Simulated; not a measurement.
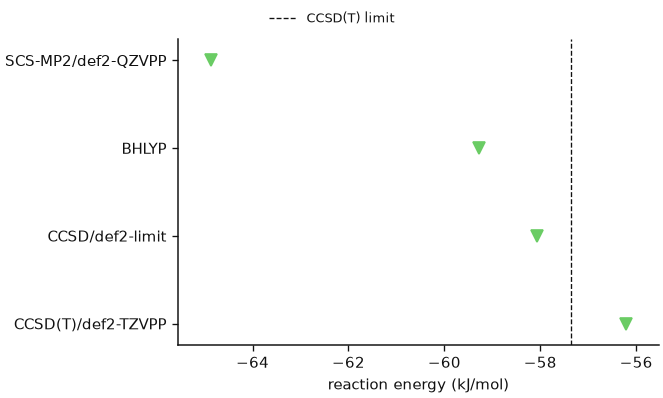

Electronic reaction energy of Si₃H₇OCl (O[Si]([SiH3])([SiH3])Cl) + CH₆OSSi ([SiH3]OCS) → CH₈OSSi₂ ([SiH3]OCS[SiH3]) + Si₂H₅OCl (O[SiH]([SiH3])Cl) (SMILES in brackets) at several levels (functionals in def2-TZVPP unless a basis is named), isolated molecules at PBE0-D4 triple-zeta geometries, minima by their frequencies, no zero-point or thermal terms. The line is frozen-core CCSD(T) at the basis limit (MP2 extrapolated from triple and quadruple zeta, plus CCSD(T) less MP2 in a smaller set). The distance of SCS-MP2/def2-QZVPP and CCSD(T)/def2-TZVPP to the limit includes basis error.

Q: What range do the values span, the line included?

A: From −64.9 kJ/mol (SCS-MP2/def2-QZVPP) to −56.2 kJ/mol (CCSD(T)/def2-TZVPP).

Q: Give the values.

A:
```tsv
level	kJ/mol	less CCSD(T) limit
SCS-MP2/def2-QZVPP	−64.9	−7.5
BHLYP	−59.3	−1.9
CCSD/def2-limit	−58.1	−0.7
CCSD(T)/def2-TZVPP	−56.2	1.1
CCSD(T) limit	−57.4	0.0
```

Note: one conformer of each flexible molecule.
